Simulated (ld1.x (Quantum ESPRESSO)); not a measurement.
# Pseudopotential generation for W: ultrasoft, PBE

Do these settings give a usable potential? It is generated, then checked for transferability, scattering, ghosts and hardness.

The numbers are computed with ld1.x (Quantum ESPRESSO) 7.5 (PBE, scalar-relativistic, spin-unpolarised reference atom).

**1. The design**

Typed settings, in words:

* element: tungsten (W, Z = 74)
* type: ultrasoft
* frozen core: [Kr] 4d10
* valence charge: 28
* reference configuration: 4f14 5s2 5p6 5d4 6s2 6p0
* partial waves: 5s (bound): rcut 1.35, rcutus 1.40 bohr; 6s (bound): rcut 1.35, rcutus 1.40 bohr; 5p (bound): rcut 1.65, rcutus 1.95 bohr; 6p (bound, empty): rcut 1.65, rcutus 1.95 bohr; 5d (bound): rcut 1.40, rcutus 1.85 bohr; 5d channel at 0.05 Ry: rcut 1.40, rcutus 1.85 bohr; 4f (bound): rcut 0.90, rcutus 1.10 bohr; 4f channel at 0.15 Ry: rcut 0.90, rcutus 1.10 bohr
* local potential: all-electron potential smoothed inside 1.85 bohr (lloc = -1)
* core correction: Bessel-smoothed model core inside 0.80 bohr
* augmentation charge: PSQ, radius 0.95 bohr

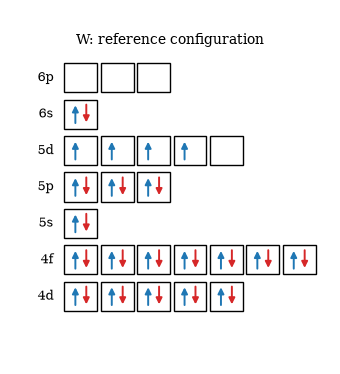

The outer shells as boxes. The arrows follow Hund's rule for the drawing; the calculation itself is spin-unpolarised.

**2. Generation**

Input file W.in:

```
 &input
   title='W', zed=74., rel=1, dft='PBE', iswitch=3,
   config='[Xe] 4f14 5d4 6s2 6p0',
   nld=4, rlderiv=2.15, eminld=-8.0, emaxld=5.0, deld=0.04
 /
 &inputp
   pseudotype=3, tm=.true., lloc=-1, rcloc=1.85,
   nlcc=.true., new_core_ps=.true., rcore=0.80,
   which_augfun='PSQ', rmatch_augfun=0.95,
   file_pseudopw='W.UPF', file_wfcaegen='ae.wfc', file_wfcncgen='nc.wfc', file_beta='beta', file_chi='chi', file_wfcusgen='us.wfc'
 /
8
5S  1  0   2.00   0.00  1.35  1.40  0.0
6S  2  0   2.00   0.00  1.35  1.40  0.0
5P  2  1   6.00   0.00  1.65  1.95  0.0
6P  3  1   0.00   0.00  1.65  1.95  0.0
5D  3  2   4.00   0.00  1.40  1.85  0.0
5D  3  2   0.00   0.05  1.40  1.85  0.0
4F  4  3  14.00   0.00  0.90  1.10  0.0
4F  4  3   0.00   0.15  0.90  1.10  0.0
 &test
   configts(1)='4f14 5s2 5p6 5d4 6s2 6p0'
 /
```

The run is started by

```bash
ld1.x < W.in > W.out
```

Output in W.out (without the banner and most projector matrices):

```text
     Program LD1 v.7.5
     --------------------------- All-electron run ----------------------------

     W
     scalar relativistic calculation

     atomic number is 74.00
     dft =PBE   lsd =0 sic =0 latt =0  beta=0.20 tr2=1.0E-14
     Exchange-correlation= PBE
                           (   1   4   3   4   0   0   0)
     mesh =1273 r(mesh) =  99.08072 a.u. xmin = -7.00 dx = 0.01250
     1 Ry =  13.60569312 eV, c = 137.03599908

     n l     nl                  e(Ry)          e(Ha)          e(eV)
     1 0     1S 1( 2.00)     -5108.0325     -2554.0163    -69498.3227
     2 0     2S 1( 2.00)      -881.6250      -440.8125    -11995.1197
     2 1     2P 1( 6.00)      -770.9375      -385.4687    -10489.1389
     3 0     3S 1( 2.00)      -203.0444      -101.5222     -2762.5605
     3 1     3P 1( 6.00)      -170.2715       -85.1358     -2316.6624
     4 0     4S 1( 2.00)       -41.8880       -20.9440      -569.9155
     4 1     4P 1( 6.00)       -31.1402       -15.5701      -423.6836
     3 2     3D 1(10.00)      -132.6048       -66.3024     -1804.1802
     5 0     5S 1( 2.00)        -5.8117        -2.9059       -79.0726
     5 1     5P 1( 6.00)        -3.1753        -1.5876       -43.2016
     4 2     4D 1(10.00)       -17.5243        -8.7621      -238.4301
     4 3     4F 1(14.00)        -2.4407        -1.2203       -33.2069
     5 2     5D 1( 4.00)        -0.3293        -0.1646        -4.4800
     6 0     6S 1( 2.00)        -0.4199        -0.2099        -5.7127
     6 1     6P 1( 0.00)        -0.1001        -0.0500        -1.3613

     final scf error:  6.9E-15 reached in  30 iterations

     Etot =  -32285.036163 Ry,  -16142.518081 Ha, -439260.294494 eV

     Ekin =   35580.599384 Ry,   17790.299692 Ha,  484098.716355 eV
     Encl =  -79832.739882 Ry,  -39916.369941 Ha,-1086179.759999 eV
     Eh   =   12612.479938 Ry,    6306.239969 Ha,  171601.531560 eV
     Exc  =    -645.375604 Ry,    -322.687802 Ha,   -8780.782411 eV

     normalization and overlap integrals

     s(1S/1S) =  1.000000  <r> =   0.0183  <r2> =    0.0005  r(max) =   0.0115
     s(2S/2S) =  1.000000  <r> =   0.0776  <r2> =    0.0071  r(max) =   0.0653
     s(2P/2P) =  1.000000  <r> =   0.0694  <r2> =    0.0059  r(max) =   0.0541
     s(3S/3S) =  1.000000  <r> =   0.2010  <r2> =    0.0462  r(max) =   0.1842
     s(3P/3P) =  1.000000  <r> =   0.2013  <r2> =    0.0470  r(max) =   0.1842
     s(4S/4S) =  1.000000  <r> =   0.4495  <r2> =    0.2281  r(max) =   0.4204
     s(4P/4P) =  1.000000  <r> =   0.4780  <r2> =    0.2599  r(max) =   0.4419
     s(3D/3D) =  1.000000  <r> =   0.1824  <r2> =    0.0390  r(max) =   0.1490
     s(5S/5S) =  1.000000  <r> =   1.0670  <r2> =    1.2795  r(max) =   0.9593
     s(5P/5P) =  1.000000  <r> =   1.2493  <r2> =    1.7716  r(max) =   1.0870
     s(4D/4D) =  1.000000  <r> =   0.5113  <r2> =    0.3030  r(max) =   0.4531
     s(4F/4F) =  1.000000  <r> =   0.6078  <r2> =    0.4644  r(max) =   0.4310
     s(5D/5D) =  1.000000  <r> =   2.0741  <r2> =    5.2814  r(max) =   1.4858
     s(6S/6S) =  1.000000  <r> =   3.1762  <r2> =   11.5366  r(max) =   2.6736
     s(6P/6P) =  1.000000  <r> =   4.8422  <r2> =   27.6044  r(max) =   3.7469

     ------------------------ End of All-electron run ------------------------

     --------------------- Generating US pseudopotential ---------------------

      Generating local potential from pseudized AE potential:
      Matching radius rcloc =   1.8500

      Local pseudo, rcloc= 1.861 Estimated cut-off energy=     7.27 Ry

      Computing core charge for nlcc:

       r > 0.81 : true rho core
      Core charge pseudized with two Bessel functions
      Integrated core pseudo-charge :  19.68
      Wfc-us  5S rcutus= 1.413  Estimated cut-off energy=    26.20 Ry
      Wfc-us  6S rcutus= 1.413  Estimated cut-off energy=    47.27 Ry
      Wfc-us  5P rcutus= 1.956  Estimated cut-off energy=    22.34 Ry
      Wfc-us  6P rcutus= 1.956  Estimated cut-off energy=    41.11 Ry
      Wfc-us  5D rcutus= 1.861  Estimated cut-off energy=    32.75 Ry
      Wfc-us  5D rcutus= 1.861  Estimated cut-off energy=    33.77 Ry
      Wfc-us  4F rcutus= 1.101  Estimated cut-off energy=   133.12 Ry
      Wfc-us  4F rcutus= 1.101  Estimated cut-off energy=   216.02 Ry

     Q pseudized with Bessel functions
     Expected ecutrho=     682.4820 due to l1=  3   l2=  3

     ------------------- End of pseudopotential generation -------------------

     [... the all-electron block is printed once more ...]


     Computing logarithmic derivative in   2.14836
     Computing logarithmic derivative in   2.14836
     Computing the partial wave expansion
     R is outside the sphere for l=    0 j= 0.00
     R is outside the sphere for l=    0 j= 0.00
     R is outside the sphere for l=    1 j= 0.00
     R is outside the sphere for l=    1 j= 0.00
     R is outside the sphere for l=    2 j= 0.00
     R is outside the sphere for l=    2 j= 0.00
     R is outside the sphere for l=    3 j= 0.00
     R is outside the sphere for l=    3 j= 0.00

     ---------------------- Testing the pseudopotential ----------------------

     W
     scalar relativistic calculation

     atomic number is 74.00   valence charge is 28.00
     dft =PBE   lsd =0 sic =0 latt =0  beta=0.20 tr2=1.0E-14
     mesh =1273 r(mesh) =  99.08072 xmin = -7.00 dx = 0.01250

     n l     nl             e AE (Ry)        e PS (Ry)    De AE-PS (Ry)
     4 3     4F   1(14.00)       -2.44067       -2.44058       -0.00008
     1 0     5S   1( 2.00)       -5.81173       -5.81167       -0.00007
     2 1     5P   1( 6.00)       -3.17526       -3.17521       -0.00005
     3 2     5D   1( 4.00)       -0.32927       -0.32925       -0.00002
     2 0     6S   1( 2.00)       -0.41988       -0.41987       -0.00001
     3 1     6P   1( 0.00)       -0.10005       -0.10005       -0.00000

     eps = 5.5E-15  iter =  7

     Etot =  -32285.036163 Ry,  -16142.518081 Ha, -439260.294494 eV
     Etotps =  -828.330073 Ry,    -414.165036 Ha,  -11270.004777 eV

     Ekin =     162.202781 Ry,      81.101391 Ha,    2206.881265 eV
     Encl =   -1542.513563 Ry,    -771.256782 Ha,  -20986.966181 eV
     Ehrt =     695.883157 Ry,     347.941579 Ha,    9467.972690 eV
     Ecxc =    -159.070562 Ry,     -79.535281 Ha,   -2164.265249 eV
     (Ecc =     -75.485679 Ry,     -37.742840 Ha,   -1027.034988 eV)
     Epseu=      15.168113 Ry,       7.584057 Ha,     206.372697 eV

     ---------------------- End of pseudopotential test ----------------------
```

Wall time 2.9 s (1 thread of Neoverse-V1, shared host). (Generation and the later configuration tests together.)

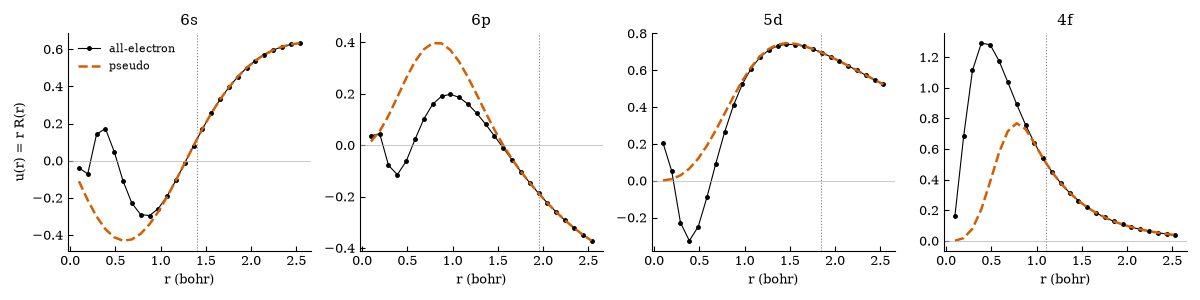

Bound waves of the atom and their pseudo partners (6s, 6p, 5d, 4f), with the matching radii dotted. The curves join 26 sampled radii, too few to resolve the innermost nodes.

**3. Transferability test**

Input file W.test.in:

```
 &input
   title='W', zed=74., rel=1, dft='PBE', iswitch=2,
   config='[Xe] 4f14 5d4 6s2 6p0'
 /
 &test
   file_pseudo='W.UPF', nconf=8,
   configts(1)='4f14 5s2 5p6 5d4 6s2 6p0',
   configts(2)='4f14 5s2 5p6 5d4 6s1 6p0',
   configts(3)='4f14 5s2 5p6 5d4 6s0 6p0',
   configts(4)='4f14 5s2 5p6 5d3 6s0 6p0',
   configts(5)='4f14 5s2 5p5 5d4 6s2 6p0',
   configts(6)='4f14 5s2 5p6 5d5 6s1 6p0',
   configts(7)='4f14 5s2 5p6 5d3 6s2 6p1',
   configts(8)='4f14 5s2 5p6 5d5 6s0 6p0'
 /
```

The run is started by

```bash
ld1.x < W.test.in > W.test.out
```

W.test.out, the pseudopotential blocks:

```text
     ---------------------- Testing the pseudopotential ----------------------

     W
     scalar relativistic calculation

     atomic number is 74.00   valence charge is 28.00
     dft =PBE   lsd =0 sic =0 latt =0  beta=0.20 tr2=1.0E-14
     mesh =1273 r(mesh) =  99.08072 xmin = -7.00 dx = 0.01250

     n l     nl             e AE (Ry)        e PS (Ry)    De AE-PS (Ry)
     4 3     4F   1(14.00)       -2.44067       -2.44058       -0.00008
     1 0     5S   1( 2.00)       -5.81173       -5.81167       -0.00007
     2 1     5P   1( 6.00)       -3.17526       -3.17521       -0.00005
     3 2     5D   1( 4.00)       -0.32927       -0.32925       -0.00002
     2 0     6S   1( 2.00)       -0.41988       -0.41987       -0.00001
     3 1     6P   1( 0.00)       -0.10005       -0.10005       -0.00000

     eps = 5.5E-15  iter =  7

     Etot =  -32285.036163 Ry,  -16142.518081 Ha, -439260.294495 eV
     Etotps =  -828.330073 Ry,    -414.165036 Ha,  -11270.004777 eV

     Ekin =     162.202781 Ry,      81.101391 Ha,    2206.881265 eV
     Encl =   -1542.513563 Ry,    -771.256782 Ha,  -20986.966181 eV
     Ehrt =     695.883157 Ry,     347.941579 Ha,    9467.972690 eV
     Ecxc =    -159.070562 Ry,     -79.535281 Ha,   -2164.265249 eV
     (Ecc =     -75.485679 Ry,     -37.742840 Ha,   -1027.034988 eV)
     Epseu=      15.168113 Ry,       7.584057 Ha,     206.372697 eV

     ---------------------- End of pseudopotential test ----------------------

     ---------------------- Testing the pseudopotential ----------------------

     W
     [...]
     n l     nl             e AE (Ry)        e PS (Ry)    De AE-PS (Ry)
     4 3     4F   1(14.00)       -2.99068       -2.99261        0.00193
     1 0     5S   1( 2.00)       -6.36222       -6.36353        0.00131
     2 1     5P   1( 6.00)       -3.72754       -3.72842        0.00088
     3 2     5D   1( 4.00)       -0.86192       -0.86203        0.00010
     2 0     6S   1( 1.00)       -0.89530       -0.89530        0.00001
     3 1     6P   1( 0.00)       -0.50053       -0.50052       -0.00000

     eps = 3.9E-15  iter = 13

     Etot =  -32284.383265 Ry,  -16142.191633 Ha, -439251.411371 eV
     Etotps =  -827.676955 Ry,    -413.838477 Ha,  -11261.118650 eV
     dEtot_ae =       0.652898 Ry
     dEtot_ps =       0.653118 Ry,   Delta E=      -0.000221 Ry

     [...]
     ---------------------- End of pseudopotential test ----------------------

     ---------------------- Testing the pseudopotential ----------------------

     W
     [...]
     n l     nl             e AE (Ry)        e PS (Ry)    De AE-PS (Ry)
     4 3     4F   1(14.00)       -3.62288       -3.62576        0.00288
     1 0     5S   1( 2.00)       -6.99354       -6.99604        0.00250
     2 1     5P   1( 6.00)       -4.35840       -4.36013        0.00173
     3 2     5D   1( 4.00)       -1.46122       -1.46148        0.00025
     2 0     6S   1( 0.00)       -1.41739       -1.41754        0.00015
     3 1     6P   1( 0.00)       -0.95514       -0.95528        0.00015

     eps = 8.4E-15  iter = 10

     Etot =  -32283.230847 Ry,  -16141.615423 Ha, -439235.731921 eV
     Etotps =  -826.524094 Ry,    -413.262047 Ha,  -11245.433184 eV
     dEtot_ae =       1.805316 Ry
     dEtot_ps =       1.805979 Ry,   Delta E=      -0.000663 Ry

     [...]
     ---------------------- End of pseudopotential test ----------------------

     ---------------------- Testing the pseudopotential ----------------------

     W
     [...]
     n l     nl             e AE (Ry)        e PS (Ry)    De AE-PS (Ry)
     4 3     4F   1(14.00)       -4.57592       -4.56331       -0.01261  !
     1 0     5S   1( 2.00)       -7.93503       -7.93047       -0.00456
     2 1     5P   1( 6.00)       -5.27905       -5.27587       -0.00318
     3 2     5D   1( 3.00)       -2.28639       -2.28470       -0.00169
     2 0     6S   1( 0.00)       -2.08186       -2.08175       -0.00011
     3 1     6P   1( 0.00)       -1.53018       -1.53089        0.00072

     eps = 2.0E-15  iter = 11

     Etot =  -32281.365306 Ry,  -16140.682653 Ha, -439210.349951 eV
     Etotps =  -824.658798 Ry,    -412.329399 Ha,  -11220.054540 eV
     dEtot_ae =       3.670856 Ry
     dEtot_ps =       3.671275 Ry,   Delta E=      -0.000418 Ry

     [...]
     ---------------------- End of pseudopotential test ----------------------

     ---------------------- Testing the pseudopotential ----------------------

     W
     [...]
     n l     nl             e AE (Ry)        e PS (Ry)    De AE-PS (Ry)
     4 3     4F   1(14.00)       -3.41102       -3.37882       -0.03221  !
     1 0     5S   1( 2.00)       -6.72999       -6.72317       -0.00682  !
     2 1     5P   1( 5.00)       -4.05453       -4.05105       -0.00348
     3 2     5D   1( 4.00)       -1.07161       -1.06882       -0.00279
     2 0     6S   1( 2.00)       -0.99032       -0.99080        0.00048
     3 1     6P   1( 0.00)       -0.55306       -0.55332        0.00026

     eps = 5.6E-16  iter = 14

     Etot =  -32281.439054 Ry,  -16140.719527 Ha, -439211.353339 eV
     Etotps =  -824.731293 Ry,    -412.365647 Ha,  -11221.040888 eV
     dEtot_ae =       3.597109 Ry
     dEtot_ps =       3.598779 Ry,   Delta E=      -0.001671 Ry

     [...]
     ---------------------- End of pseudopotential test ----------------------

     ---------------------- Testing the pseudopotential ----------------------

     W
     [...]
     n l     nl             e AE (Ry)        e PS (Ry)    De AE-PS (Ry)
     4 3     4F   1(14.00)       -2.29606       -2.30332        0.00726  !
     1 0     5S   1( 2.00)       -5.66960       -5.67306        0.00346
     2 1     5P   1( 6.00)       -3.04333       -3.04554        0.00221
     3 2     5D   1( 5.00)       -0.24382       -0.24396        0.00014
     2 0     6S   1( 1.00)       -0.37816       -0.37796       -0.00020
     3 1     6P   1( 0.00)       -0.08390       -0.08380       -0.00010

     eps = 7.6E-16  iter = 14

     Etot =  -32284.923063 Ry,  -16142.461532 Ha, -439258.755698 eV
     Etotps =  -828.216871 Ry,    -414.108436 Ha,  -11268.464587 eV
     dEtot_ae =       0.113099 Ry
     dEtot_ps =       0.113202 Ry,   Delta E=      -0.000102 Ry

     [...]
     ---------------------- End of pseudopotential test ----------------------

     ---------------------- Testing the pseudopotential ----------------------

     W
     [...]
     n l     nl             e AE (Ry)        e PS (Ry)    De AE-PS (Ry)
     4 3     4F   1(14.00)       -2.73595       -2.72611       -0.00984  !
     1 0     5S   1( 2.00)       -6.10223       -6.09757       -0.00466
     2 1     5P   1( 6.00)       -3.45229       -3.44910       -0.00318
     3 2     5D   1( 3.00)       -0.53871       -0.53775       -0.00096
     2 0     6S   1( 2.00)       -0.54475       -0.54470       -0.00005
     3 1     6P   1( 1.00)       -0.17498       -0.17500        0.00002

     eps = 6.0E-15  iter = 17

     Etot =  -32284.740861 Ry,  -16142.370430 Ha, -439256.276707 eV
     Etotps =  -828.035373 Ry,    -414.017686 Ha,  -11265.995178 eV
     dEtot_ae =       0.295302 Ry
     dEtot_ps =       0.294700 Ry,   Delta E=       0.000602 Ry

     [...]
     ---------------------- End of pseudopotential test ----------------------

     ---------------------- Testing the pseudopotential ----------------------

     W
     [...]
     n l     nl             e AE (Ry)        e PS (Ry)    De AE-PS (Ry)
     4 3     4F   1(14.00)       -2.80900       -2.81994        0.01094  !
     1 0     5S   1( 2.00)       -6.18389       -6.18957        0.00569  !
     2 1     5P   1( 6.00)       -3.56129       -3.56504        0.00375
     3 2     5D   1( 5.00)       -0.74575       -0.74619        0.00044
     2 0     6S   1( 0.00)       -0.83049       -0.83032       -0.00017
     3 1     6P   1( 0.00)       -0.46085       -0.46069       -0.00015

     eps = 4.5E-15  iter = 16

     Etot =  -32284.323829 Ry,  -16142.161914 Ha, -439250.602700 eV
     Etotps =  -827.617596 Ry,    -413.808798 Ha,  -11260.311028 eV
     dEtot_ae =       0.712334 Ry
     dEtot_ps =       0.712477 Ry,   Delta E=      -0.000144 Ry

     [...]
     ---------------------- End of pseudopotential test ----------------------
```

Excitation and ionisation energies from 4f14 5s2 5p6 5d4 6s2 6p0, with the error of the potential.

| valence configuration | charge | ΔE all-electron (eV) | error AE − PS (meV) |
| --- | --- | --- | --- |
| 4f14 5s2 5p6 5d4 6s1 6p0 | +1 | 8.883 | -3.0 |
| 4f14 5s2 5p6 5d4 6s0 6p0 | +2 | 24.563 | -9.0 |
| 4f14 5s2 5p6 5d3 6s0 6p0 | +3 | 49.945 | -5.7 |
| 4f14 5s2 5p5 5d4 6s2 6p0 | +1 | 48.941 | -23 |
| 4f14 5s2 5p6 5d5 6s1 6p0 | 0 | 1.539 | -1.4 |
| 4f14 5s2 5p6 5d3 6s2 6p1 | 0 | 4.018 | +8.2 |
| 4f14 5s2 5p6 5d5 6s0 6p0 | +1 | 9.692 | -2.0 |

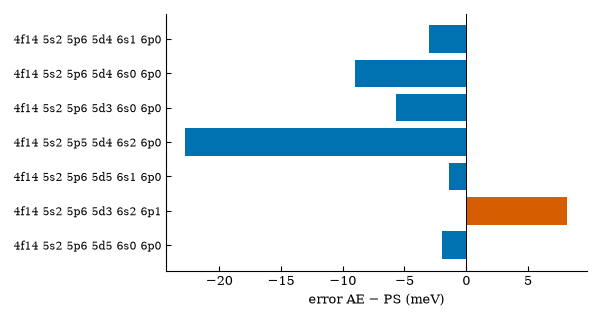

Error of the potential in each test configuration.

**4. Logarithmic derivatives**

Taken from the files of the generation run. The phase is arctan(r·u′/u) with u = r·R, unwrapped, with energies in Ry. A pole is an energy at which the radial function vanishes at the test radius. The pseudo phase is shifted by a multiple of π to meet the all-electron one at the reference energy. Levels narrower than the energy grid can be missing from the poles. Left out: p, where the overlap operator is not positive , so their phases aren't trusted. The last column is the largest difference on the grid between −1 and +1 Ry.

| channel | radius (bohr) | reference (Ry) | poles AE | poles PS | window around the reference with phases within 0.05 rad (Ry) | largest difference near zero (rad) |
| --- | --- | --- | --- | --- | --- | --- |
| s | 2.15 | -0.42 | -5.66 | -5.65 | the whole range | 0.001 |
| d | 2.15 | -0.33 | 1.18 | 1.18 | the whole range | 0.000 |
| f | 2.15 | -2.44 | -2.41 | -2.41 | the whole range | 0.000 |

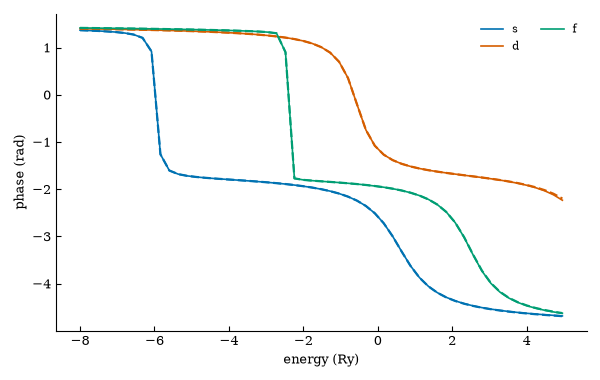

All-electron (solid) and pseudo (dashed) phases against energy.

**5. Plane-wave convergence, by spherical Bessel functions**

This step uses the generator's waves and projectors in a separate script. Basis: spherical Bessel functions vanishing at 20 bohr, q² up to the cutoff; potential fixed at the reference.

No cutoffs are read. The overlap operator is not positive in p (lowest eigenvalue -0.442), so the test is not defined there. The ghost test is not conclusive.

**6. Outcome**

| quantity | value |
| --- | --- |
| cutoffs | not determined |
| bound ghosts | not determined |
| largest test error (AE − PS) | -23 meV, for 4f14 5s2 5p5 5d4 6s2 6p0 |
| largest phase difference near zero energy, channels read | 0.001 rad |
| lowest eigenvalue of the overlap (Bessel basis) | -0.442 (p) |
| density cutoff estimated by the generator | 682 Ry |

What this shows: The overlap operator is not positive definite in p, so a plane-wave run would break down once the basis is large enough. By total energies transferability is good: the largest error is 23 meV on 48.9 eV, for 4f14 5s2 5p5 5d4 6s2 6p0. No cutoffs are read. Ghosts could not be judged. Near zero energy the phases of the channels with partial waves that could be evaluated agree within 0.001 rad.
